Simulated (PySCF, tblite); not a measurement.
# C₆H₉GeNO: geometry, infrared bands and NMR shifts

What infrared bands and NMR shifts should C₆H₉GeNO (`C=C=C=C([CH2][GeH3])C(N)=O`) show?

Computed with tblite 0.8.0 and PySCF 2.14.0, with density-fitted response routines of our own, on a single molecule in the gas phase. Atoms are numbered from 0 throughout.

## Step 1: Starting geometry

18 atoms, charge 0, multiplicity 1; geometry from: force field or distance geometry start.

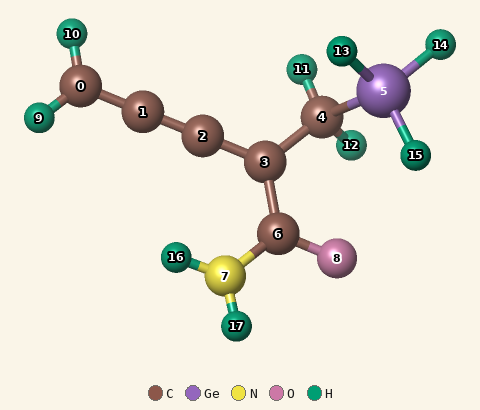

The starting geometry (carbon brown, germanium purple, nitrogen yellow, oxygen pink, hydrogen teal), atoms numbered.

## Step 2: Relaxing the molecule with GFN2-xTB

What the job is given:

```
{"job": {"kind": "relax", "xc": "GFN2-xTB", "basis": "xTB"}, "charge": 0, "multiplicity": 1}
C      3.551100    -0.251500     0.797000
C      2.310500    -0.095400     0.378400
C      1.116700     0.043400    -0.011300
C     -0.127500     0.202300    -0.434500
C     -0.798300    -0.946000    -1.137800
Ge    -2.167300    -1.751100    -0.012700
C     -0.831200     1.488700    -0.239300
N     -0.229800     2.568300     0.497600
O     -1.977300     1.641000    -0.724200
H      4.047100     0.568500     1.293100
H      4.049300    -1.192200     0.646000
H     -0.069500    -1.740300    -1.414700
H     -1.269500    -0.577300    -2.073700
H     -1.498200    -2.266000     1.291700
H     -2.822200    -2.927500    -0.759600
H     -3.248400    -0.697800     0.352300
H      0.709400     2.480600     0.932800
H     -0.753700     3.458500     0.607200
```

Launch:

```console
$ OMP_NUM_THREADS=1 python probes_run.py task.json out
```

The driver reads the jobs from task.json and runs them one after another.

What it wrote:

```text
step      E/eV     max force
  0    -713.74205    2.615
  1    -713.92725    2.292
  2    -714.02234    1.049
  3    -714.05557    1.577
  4    -714.09324    0.843
  5    -714.11939    0.428
  6    -714.14467    0.432
  7    -714.15995    0.301
  8    -714.17022    0.274
  9    -714.17897    0.234
 10    -714.18635    0.260
 11    -714.19242    0.229
 12    -714.19714    0.173
 13    -714.20139    0.191
 14    -714.20522    0.204
 15    -714.20843    0.159
 16    -714.21075    0.113
 17    -714.21229    0.093
 18    -714.21340    0.098
 19    -714.21455    0.104
 20    -714.21610    0.154
 21    -714.21827    0.184
 22    -714.22086    0.161
 23    -714.22346    0.123
 24    -714.22592    0.133
 25    -714.22853    0.136
 26    -714.23112    0.142
 27    -714.23309    0.129
 28    -714.23433    0.073
 29    -714.23526    0.088
 30    -714.23630    0.086
 31    -714.23758    0.115
 32    -714.23893    0.106
 33    -714.24013    0.078
 34    -714.24104    0.100
 35    -714.24176    0.079
 36    -714.24245    0.070
 37    -714.24334    0.084
 38    -714.24430    0.088
 39    -714.24530    0.088
 40    -714.24609    0.066
 41    -714.24665    0.068
 42    -714.24714    0.079
 43    -714.24777    0.084
 44    -714.24859    0.081
 45    -714.24952    0.081
 46    -714.25041    0.077
 47    -714.25124    0.085
 48    -714.25207    0.092
 49    -714.25320    0.111
 50    -714.25455    0.117
 51    -714.25587    0.105
 52    -714.25717    0.106
 53    -714.25858    0.093
 54    -714.26013    0.199
 55    -714.26285    0.223
 56    -714.26592    0.249
 57    -714.27238    0.373
 58    -714.27445    0.151
 59    -714.27783    0.156
 60    -714.28067    0.331
 61    -714.28461    0.236
 62    -714.29011    0.208
 63    -714.29534    0.193
 64    -714.29878    0.242
 65    -714.29922    0.331
 66    -714.30312    0.168
 67    -714.30601    0.198
 68    -714.30997    0.169
 69    -714.31266    0.104
 70    -714.31405    0.102
 71    -714.31742    0.138
 72    -714.32072    0.156
 73    -714.32408    0.129
 74    -714.32653    0.178
 75    -714.32840    0.149
 76    -714.32985    0.104
 77    -714.33117    0.087
 78    -714.33257    0.100
 79    -714.33377    0.110
 80    -714.33525    0.110
 81    -714.33682    0.095
 82    -714.33833    0.138
 83    -714.33975    0.184
 84    -714.34146    0.161
 85    -714.34340    0.105
 86    -714.34534    0.095
 87    -714.34729    0.107
 88    -714.34946    0.142
 89    -714.35203    0.136
 90    -714.35485    0.133
 91    -714.35727    0.127
 92    -714.35935    0.116
 93    -714.36123    0.126
 94    -714.36332    0.116
 95    -714.36575    0.104
 96    -714.36721    0.234
 97    -714.36819    0.148
 98    -714.36935    0.090
 99    -714.37012    0.042
100    -714.37096    0.058
101    -714.37164    0.057
102    -714.37225    0.064
103    -714.37282    0.075
104    -714.37360    0.083
105    -714.37430    0.079
106    -714.37485    0.059
107    -714.37528    0.046
108    -714.37563    0.064
109    -714.37590    0.107
110    -714.37613    0.028
111    -714.37634    0.035
112    -714.37647    0.038
113    -714.37662    0.037
114    -714.37676    0.041
115    -714.37690    0.032
116    -714.37702    0.026
117    -714.37711    0.020
118    -714.37720    0.027
119    -714.37730    0.028
120    -714.37743    0.032
121    -714.37756    0.030
122    -714.37766    0.036
123    -714.37774    0.035
124    -714.37781    0.028
125    -714.37791    0.027
126    -714.37801    0.031
127    -714.37811    0.025
128    -714.37821    0.022
129    -714.37831    0.022
130    -714.37844    0.032
131    -714.37861    0.046
132    -714.37882    0.054
133    -714.37909    0.051
134    -714.37935    0.038
135    -714.37957    0.028
136    -714.37972    0.032
137    -714.37984    0.030
138    -714.37997    0.029
139    -714.38014    0.029
140    -714.38030    0.028
141    -714.38043    0.023
142    -714.38055    0.026
143    -714.38070    0.036
144    -714.38093    0.049
145    -714.38122    0.048
146    -714.38148    0.033
147    -714.38165    0.034
148    -714.38178    0.029
149    -714.38190    0.031
150    -714.38205    0.027
151    -714.38214    0.019
152    -714.38218    0.013
153    -714.38221    0.013
154    -714.38222    0.010
155    -714.38224    0.009
```

The steps of the relaxation: (not every step is listed)

| step | energy from step 0 (eV) | largest force (eV/Å) |
| --- | --- | --- |
| 0 | 0.0000 | 2.6146 |
| 1 | -0.1852 | 2.2915 |
| 2 | -0.2803 | 1.0495 |
| 3 | -0.3135 | 1.5765 |
| 4 | -0.3512 | 0.8431 |
| 5 | -0.3773 | 0.4280 |
| 6 | -0.4026 | 0.4317 |
| 7 | -0.4179 | 0.3015 |
| 8 | -0.4282 | 0.2736 |
| 22 | -0.4788 | 0.1606 |
| 36 | -0.5004 | 0.0699 |
| 50 | -0.5125 | 0.1166 |
| 64 | -0.5567 | 0.2422 |
| 78 | -0.5905 | 0.0996 |
| 92 | -0.6173 | 0.1157 |
| 106 | -0.6328 | 0.0593 |
| 120 | -0.6354 | 0.0323 |
| 134 | -0.6373 | 0.0379 |
| 148 | -0.6397 | 0.0294 |
| 150 | -0.6400 | 0.0269 |
| 151 | -0.6401 | 0.0193 |
| 152 | -0.6401 | 0.0134 |
| 153 | -0.6402 | 0.0133 |
| 154 | -0.6402 | 0.0105 |
| 155 | -0.6402 | 0.0093 |

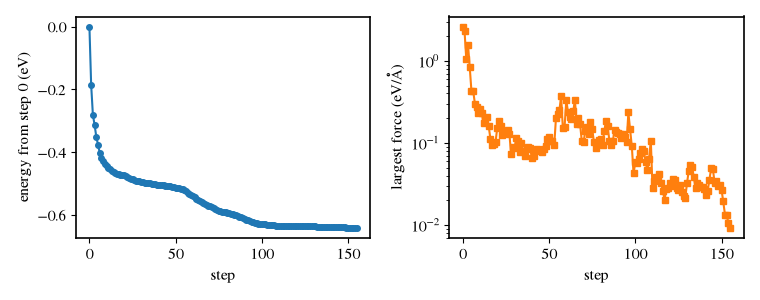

Energy and force, step by step.

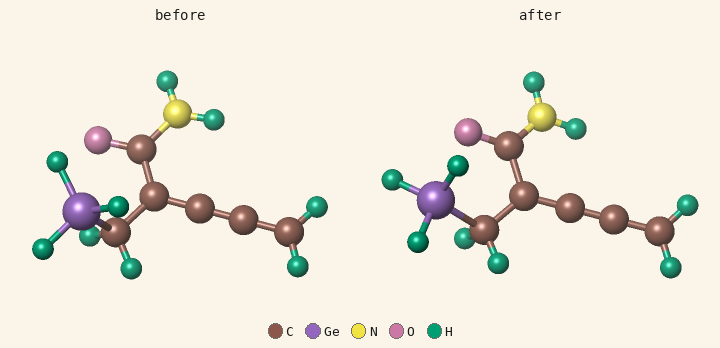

Before and after, at one scale.

Distances of close pairs at the start and the end, largest changes first:

| bond | before (Å) | after (Å) | change (Å) |
| --- | --- | --- | --- |
| C6–N7 | 1.439 | 1.348 | -0.091 |
| Ge5–H15 | 1.553 | 1.486 | -0.067 |
| Ge5–H13 | 1.554 | 1.492 | -0.061 |
| C4–Ge5 | 1.946 | 2.000 | +0.054 |
| N7–H16 | 1.039 | 1.005 | -0.034 |
| C6–O8 | 1.254 | 1.221 | -0.033 |
| N7–H17 | 1.039 | 1.006 | -0.033 |
| C4–H11 | 1.113 | 1.090 | -0.023 |

The final coordinates are the input of the step that follows.

## Step 3: Vibrational analysis with GFN2-xTB

What the job is given:

```
{"job": {"kind": "ir", "xc": "GFN2-xTB", "basis": "xTB"}, "charge": 0, "multiplicity": 1}
C      3.759609    -0.082625     0.629385
C      2.490449    -0.025564     0.308670
C      1.274967     0.036709    -0.001606
C     -0.009400     0.084827    -0.314240
C     -0.724662    -0.984697    -1.049603
Ge    -2.475028    -1.434353    -0.193168
C     -0.859677     1.213746     0.123434
N     -0.216685     2.328357     0.525873
O     -2.077462     1.130969     0.109564
H      4.232719     0.697484     1.204015
H      4.376112    -0.915090     0.332151
H     -0.095624    -1.869525    -1.144659
H     -0.959193    -0.631105    -2.057736
H     -2.445890    -1.287792     1.291825
H     -2.646425    -2.921952    -0.446080
H     -3.666466    -0.782173    -0.796581
H      0.786629     2.347583     0.584414
H     -0.752733     3.101518     0.882686
```

What it wrote:

```text
mode    cm-1     km/mol
  1      44.1      1.54
  2      65.0      6.72
  3      77.6      1.07
  4     140.9     14.87
  5     164.8     14.66
  6     236.6     11.97
  7     244.4      0.36
  8     258.8      0.63
  9     311.7      2.06
 10     353.7    239.00
 11     371.0      2.42
 12     458.7      2.57
 13     465.7     42.81
 14     484.0     19.87
 15     492.8      3.87
 16     500.5     52.03
 17     555.4     10.18
 18     563.5      6.06
 19     628.6     67.39
 20     693.1     43.87
 21     724.7     76.32
 22     762.3    104.80
 23     775.0    370.05
 24     819.1     33.89
 25     855.4    239.72
 26     903.1    120.44
 27     967.6      2.18
 28     997.0      6.65
 29    1044.4      6.18
 30    1125.3     52.04
 31    1181.2     47.39
 32    1201.2     56.79
 33    1306.8    215.36
 34    1387.8      7.92
 35    1432.1      2.31
 36    1438.7    167.72
 37    1689.4    258.73
 38    1701.4    367.39
 39    1885.3    397.53
 40    2040.4    322.56
 41    2114.0    404.89
 42    2167.5     48.75
 43    2924.5     34.79
 44    2986.8     27.01
 45    3077.4     12.11
 46    3091.5     14.53
 47    3463.6     13.82
 48    3536.5     11.50
```

The strongest bands and the atoms that carry them (share of the mass-weighted mode):

| cm⁻¹ | km/mol | atoms |
| --- | --- | --- |
| 354 | 239.0 | H16 54 %, H17 26 %, N7 17 % |
| 775 | 370.1 | H13 40 %, H15 29 %, H14 16 % |
| 855 | 239.7 | H13 37 %, H14 30 %, H15 29 % |
| 1689 | 258.7 | C3 23 %, C6 21 %, C2 17 %, C0 15 % |
| 1701 | 367.4 | C6 43 %, O8 23 % |
| 1885 | 397.5 | H14 93 % |
| 2040 | 322.6 | H13 75 %, H15 19 % |
| 2114 | 404.9 | H15 78 %, H13 20 % |

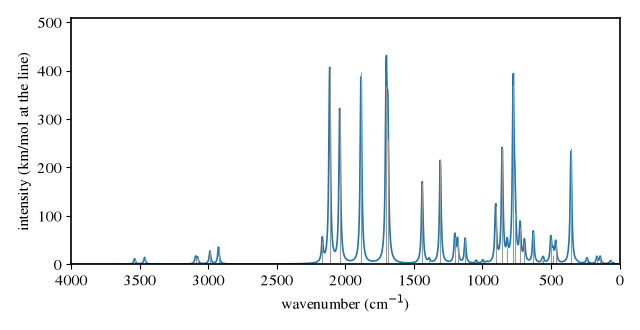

The infrared spectrum from these modes, unscaled. Lines are broadened to a width of 14 cm⁻¹ (Lorentzian).

## Step 4: Shielding tensors: PBE0/pcSseg-1

The job, as its differences from that of step 3:

```diff
@@ -1,2 +1,2 @@
-{"job": {"kind": "ir", "xc": "GFN2-xTB", "basis": "xTB"}, "charge": 0, "multiplicity": 1}
+{"job": {"kind": "nmr", "xc": "PBE0", "basis": "pcSseg-1"}, "charge": 0, "multiplicity": 1}
 C      3.759609    -0.082625     0.629385
```

With the program's defaults for keys left out, this is: GIAO PBE0/pcSseg-1 NMR shielding, non-relativistic, gas phase.

What it wrote:

```text
coarse grid: 71048 points
cycle   1  E = -2439.8323712854  dE =  8.530e-01  |g| = 1.165e+00  |ddm| = 4.401e+00
cycle   2  E = -2439.3516224136  dE =  4.807e-01  |g| = 1.909e+00  |ddm| = 3.044e+00
cycle   3  E = -2439.9645249422  dE = -6.129e-01  |g| = 4.813e-01  |ddm| = 2.624e+00
cycle   4  E = -2440.0056800681  dE = -4.116e-02  |g| = 9.347e-02  |ddm| = 4.821e-01
cycle   5  E = -2440.0067096203  dE = -1.030e-03  |g| = 3.886e-02  |ddm| = 9.981e-02
cycle   6  E = -2440.0070462035  dE = -3.366e-04  |g| = 1.121e-02  |ddm| = 3.883e-02
cycle   7  E = -2440.0070704096  dE = -2.421e-05  |g| = 4.715e-03  |ddm| = 1.252e-02
cycle   8  E = -2440.0070760945  dE = -5.685e-06  |g| = 1.547e-03  |ddm| = 5.666e-03
final grid: 150840 points
cycle   9  E = -2440.0070953069  dE =  2.163e-06  |g| = 3.237e-03  |ddm| = 5.875e-03
cycle  10  E = -2440.0070832530  dE =  1.205e-05  |g| = 7.302e-03  |ddm| = 1.012e-02
cycle  11  E = -2440.0070980819  dE = -1.483e-05  |g| = 4.295e-04  |ddm| = 7.153e-03
cycle  12  E = -2440.0070981177  dE = -3.573e-08  |g| = 5.244e-05  |ddm| = 3.567e-04
cycle  13  E = -2440.0070981183  dE = -6.271e-10  |g| = 1.552e-05  |ddm| = 6.110e-05
converged SCF energy = -2440.0070981183

GIAO shielding tensors (ppm)
atom      isotropic    diamagn.    paramagn.     s11        s22        s33       span
  0 C       85.841     266.462    -180.620     15.224     70.397    171.903    156.679
  1 C        7.143     259.833    -252.690    -30.820     14.206     38.042     68.863
  2 C       12.459     247.388    -234.929     -7.822     12.387     32.814     40.636
  3 C       57.799     266.394    -208.596     -4.880     35.488    142.788    147.669
  4 C      164.386     246.084     -81.698    144.019    163.806    185.334     41.315
  5 Ge    1547.415    2752.914   -1205.499   1468.359   1500.646   1673.241    204.882
  6 C       17.348     246.547    -229.199    -69.996     24.708     97.332    167.329
  7 N      154.729     324.249    -169.521     66.658    167.183    230.345    163.688
  8 O      -63.773     403.148    -466.921   -326.661   -187.502    322.845    649.506
  9 H       26.110      30.802      -4.692     24.163     25.037     29.130      4.967
 10 H       26.093      30.412      -4.319     24.121     25.100     29.057      4.935
 11 H       29.680      30.992      -1.312     24.269     29.359     35.412     11.143
 12 H       29.407      28.998       0.409     24.505     27.974     35.743     11.238
 13 H       27.931      28.998      -1.066     21.383     24.278     38.133     16.750
 14 H       27.912      27.993      -0.080     20.673     22.960     40.104     19.431
 15 H       27.268      28.815      -1.548     20.297     22.912     38.594     18.297
 16 H       26.048      33.895      -7.846     19.257     27.016     31.872     12.615
 17 H       26.977      30.150      -3.172     22.643     23.299     34.990     12.347
```

It took 2.9 min on 1 thread of Intel Xeon at 2.50GHz, shared host; peak memory 1 GiB.

The references, computed at this level on geometries of the same kind, shield at (ppm): ¹H TMS 31.72, ¹³C TMS 186.9, ¹⁵N NH3 267.7, ¹⁷O H2O 336.1, ⁷³Ge GeMe4 1331. Their shielding less the atom's gives the shift. The references are single molecules in the gas phase, so shifts against H2O, NH3, PH3, H3PO4 or CFCl3 are not on the usual liquid scales and can be off by tens of ppm. Atoms listed in one row are averaged.

| atoms | environment | σ (ppm) | δ (ppm) |
| --- | --- | --- | --- |
| C1 | inner carbon of a cumulene | 7.1 | 179.8 |
| C2 | inner carbon of a cumulene | 12.5 | 174.5 |
| C6 | amide carbonyl carbon | 17.3 | 169.6 |
| C3 | terminal carbon of a cumulated C=C=C unit | 57.8 | 129.1 |
| C0 | terminal carbon of a cumulated C=C=C unit | 85.8 | 101.1 |
| C4 | allylic sp3 CH2 bonded to Ge | 164.4 | 22.5 |
| H16 | hydrogen on an amide-type nitrogen | 26.05 | 5.67 |
| H9, H10 | hydrogen on a terminal carbon of a cumulated C=C=C unit | 26.10 | 5.62 |
| H17 | hydrogen on an amide-type nitrogen | 26.98 | 4.74 |
| H13, H14, H15 | hydrogen on a germanium bonded to C | 27.70 | 4.01 |
| H11, H12 | hydrogen on an allylic sp3 CH2 bonded to Ge | 29.54 | 2.17 |
| Ge5 | germanium bonded to C, 3 H | 1547 | -216 |
| N7 | amide-type nitrogen | 154.7 | 113.0 |
| O8 | amide-type carbonyl oxygen | -63.8 | 399.9 |

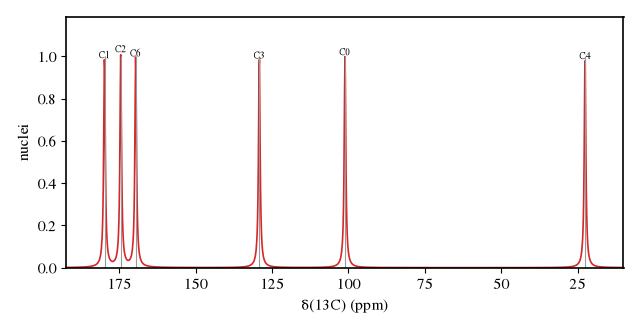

¹³C lines at the computed shifts, without couplings. Lines are broadened to a width of 0.63 ppm (Lorentzian).

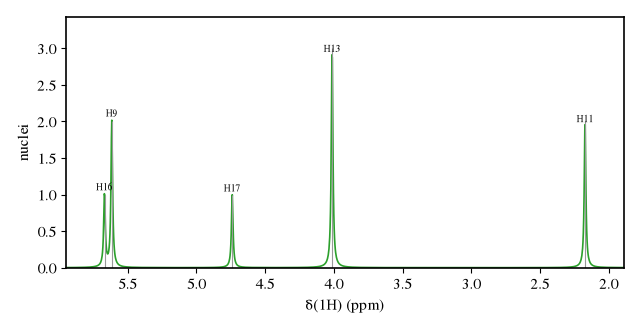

¹H lines at the computed shifts, without couplings. Lines are broadened to a width of 0.01 ppm (Lorentzian).

The run also stored atomic charges by several schemes (e):

| atoms | Mulliken | IAO | Hirshfeld | ESP fit |
| --- | --- | --- | --- | --- |
| C0 | -0.17 | -0.33 | -0.08 | -0.56 |
| C1 | -0.18 | -0.02 | -0.03 | 0.24 |
| C2 | 0.28 | -0.06 | -0.04 | -0.34 |
| C3 | -0.53 | -0.04 | 0.00 | 0.10 |
| C4 | -0.35 | -0.49 | -0.15 | -0.29 |
| Ge5 | 0.28 | 0.52 | 0.28 | 0.36 |
| C6 | 0.57 | 0.43 | 0.17 | 0.71 |
| N7 | -0.40 | -0.49 | -0.17 | -0.95 |
| O8 | -0.45 | -0.49 | -0.24 | -0.52 |

ESP fit charges:

C0 -0.56; C1 0.24; C2 -0.34; C3 0.10; C4 -0.29; Ge5 0.36; C6 0.71; N7 -0.95; O8 -0.52; H9 0.23; H10 0.24; H11 0.14; H12 0.10; H13 -0.08; H14 -0.16; H15 -0.07; H16 0.41; H17 0.43

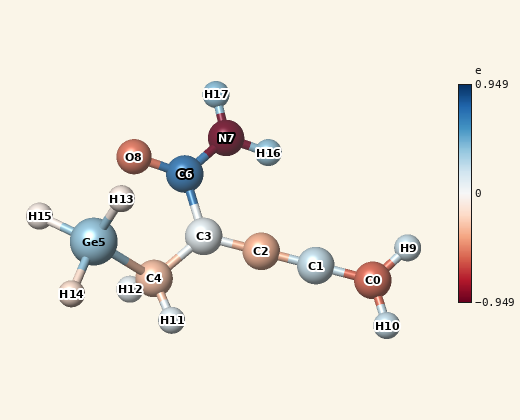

ESP fit charges, as colours on the atoms.

Mayer bond orders: C0–C1 2.04, C1–C2 1.65, C2–C3 1.47, C3–C4 1.09, C4–Ge5 0.87, C3–C6 0.99, C6–N7 1.26, C6–O8 1.79.

The fields below are evaluated on a grid from the run's orbitals.

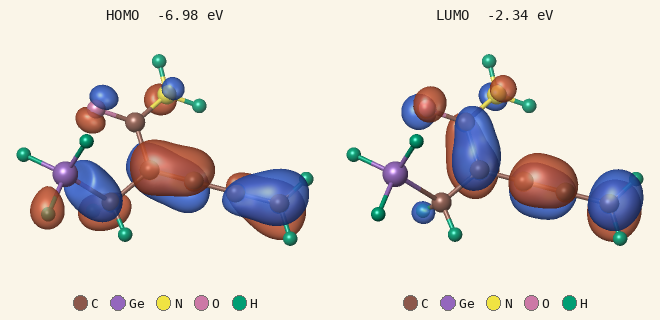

Frontier orbitals at PBE0/pcSseg-1; each surface holds 70 % of the orbital's density, blue and red mark the sign.

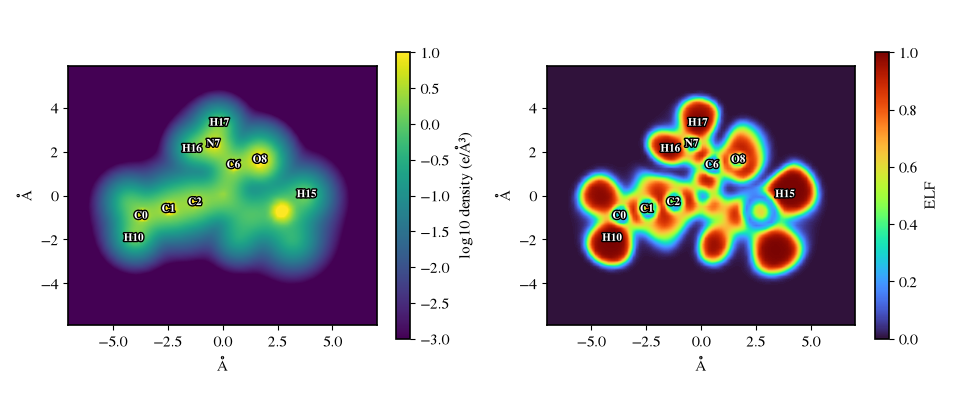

Density (left) and ELF (right) in a plane through or near 10 of the atoms.

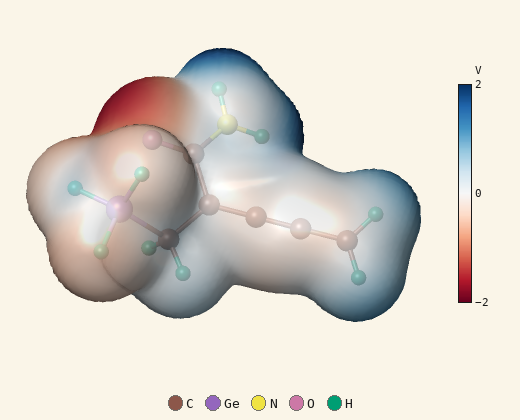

Electrostatic potential on the surface of density 0.002 e/bohr³; red is low, blue high. It runs from -1.63 V near O8 to 2.00 V near H16.

## Step 5: Summary of results

```
                                                              quantity                                        value
                             strongest single infrared mode (GFN2-xTB)                        2114 cm⁻¹, 405 km/mol
                                          zero-point energy (GFN2-xTB)                                78.2 kcal/mol
                                ¹³C shifts against TMS (PBE0/pcSseg-1)  179.8, 174.5, 169.6, 129.1, 101.1, 22.5 ppm
¹H shifts against TMS (PBE0/pcSseg-1, means over atoms taken as alike)             5.67, 5.62, 4.74, 4.01, 2.17 ppm
                             ⁷³Ge shifts against GeMe4 (PBE0/pcSseg-1)                                     -216 ppm
                                ¹⁵N shifts against NH3 (PBE0/pcSseg-1)                                    113.0 ppm
                                ¹⁷O shifts against H2O (PBE0/pcSseg-1)                                    399.9 ppm
                                 surface potential, least and greatest                           -1.63 V and 2.00 V
```

Over 155 steps the energy fell by 0.640 eV; of the close pairs, C6–N7 changed most, 1.439 to 1.348 Å. All 48 modes are real, so the xTB geometry is a minimum. The strongest single mode, at 2114 cm⁻¹, moves mainly H15. GFN2-xTB is a fitted tight-binding method: band positions and strengths are rough. Its intensities can rank the bands wrongly. At PBE0/pcSseg-1: Shielding is most anisotropic at O8 (span 650 ppm, paramagnetic term -467 ppm). At PBE0/pcSseg-1, counted by nearest atom on the grid, the HOMO lies on C0, C3 about 20 % each; C2 16 %, the LUMO on C0, C3 about 20 % each; C2 15 %. Spin-orbit coupling is left out, which matters for shieldings and couplings at and beside the heavy atoms.
